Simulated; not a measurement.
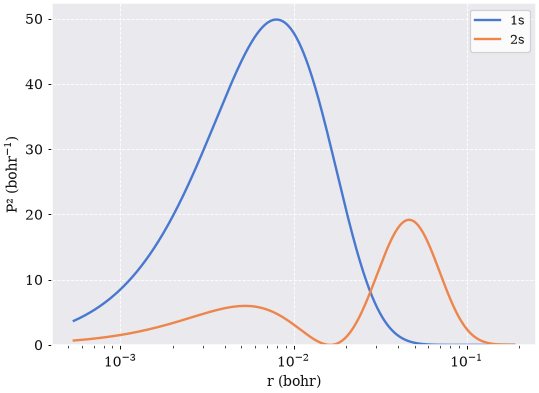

System: the Np⁸⁹⁺ ion, configuration [He] 2s2. Method: Dirac Kohn-Sham, PBE, spin-unpolarised, spherical densities, finite nucleus; computed with the in-house radial solver.

```
Z 93
configuration [He] 2s2 2p0 3s0 3d0
relativity Dirac
functional pbe,pbe
spin unpolarised
j_filling energy
nucleus finite rms 5.7436 fm
c 137.035999084
```

The run was one of a batch (task.json lists them), launched with:
```bash
python run_ks.py task.json out
```

The plot shows the radial probability densities P² (large components) of 1s and 2s.

### Describe it and give its main numbers.

1s: outer maximum at 0.00796 bohr, ⟨r⟩ = 0.0134 bohr, 0 nodes, eigenvalue −131.5 keV; 2s: outer maximum at 0.0467 bohr, ⟨r⟩ = 0.0536 bohr, 1 node, eigenvalue −33.18 keV.

Timing: the run behind this took 0.03 s of wall time on one thread of Arm Neoverse V2. The host was shared, so the time is rough.
